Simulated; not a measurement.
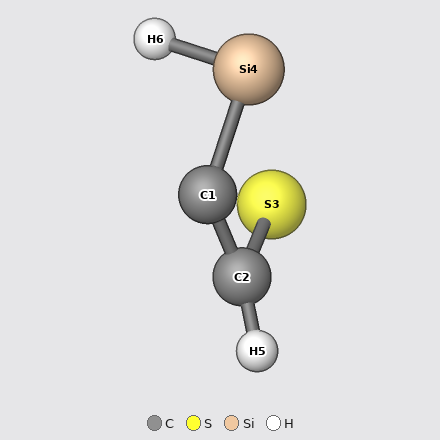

The system is C₂H₂SSi (SMILES C1=CS[SiH]=1) with the probe H2O; the picture shows it without the atoms that are moved over the map. The probe is moved over a plane parallel to the molecule's main plane, 3.01 Å above it. Coordinates scanned: (1) x of the probe's H atom; (2) y of the probe's H atom. Nothing is relaxed (molecule and probe rigid, the probe upright with H nearest the plane). Grid: 11 × 9 points. Points are written as (first, second). All energies are given in cm⁻¹ relative to molecule and probe far apart, each relaxed in its own basis (no counterpoise correction). These are results of an electronic-structure code, RKS PBE-D4/def2-SVPD, not measurements.

Range: x of the probe's H atom from −3.40 to 3.40 Å; y of the probe's H atom from −2.72 to 2.72 Å.

**What landscape does the calculation give?**

The lowest grid point is at (0.00 Å, −1.36 Å), −1298 cm⁻¹ from molecule and probe far apart, each relaxed in its own basis (no counterpoise correction). The highest grid point, (−3.40 Å, 1.36 Å), lies 1348 cm⁻¹ above the lowest. Fitted over the points near the minimum, the curvatures are about 0.046 and 0.085 eV/Å² along the soft and the stiff direction.

```csv
"y of the probe's H atom ↓, x of the probe's H atom →",−3.40,−2.72,−2.04,−1.36,−0.68,0.00,0.68,1.36,2.04,2.72,3.40
2.72,36,−27,−114,−213,−298,−350,−363,−344,−297,−230,−158
2.04,47,−33,−161,−321,−461,−549,−582,−572,−520,−419,−295
1.36,50,−42,−215,−448,−650,−774,−830,−849,−815,−684,−489
0.68,28,−78,−284,−562,−800,−948,−1030,−1097,−1101,−943,−676
0.00,−34,−166,−386,−677,−939,−1095,−1167,−1230,−1240,−1058,−752
−0.68,−116,−282,−522,−837,−1126,−1267,−1256,−1210,−1152,−958,−672
−1.36,−180,−360,−608,−921,−1199,−1298,−1198,−1040,−899,−711,−490
−2.04,−198,−360,−569,−809,−1004,−1049,−933,−762,−605,−449,−302
−2.72,−173,−294,−437,−581,−680,−685,−598,−475,−356,−250,−163
```

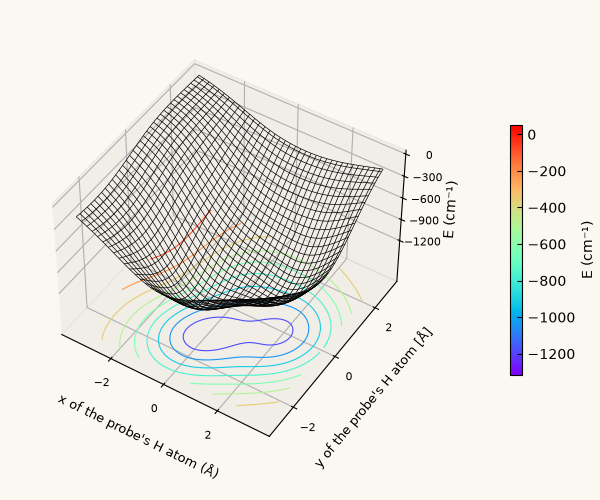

The picture shows a relief with its contours projected below. Between grid points the surface is interpolated.

Each point was launched as `dft run input.yaml --threads 1 --pin off --max-ram 2560MiB --backend cpu --events-out ev --progress --plain --runs-dir out`. The whole map (99 points run) took 10 min on 1 thread of Arm Neoverse V2 (shared host).
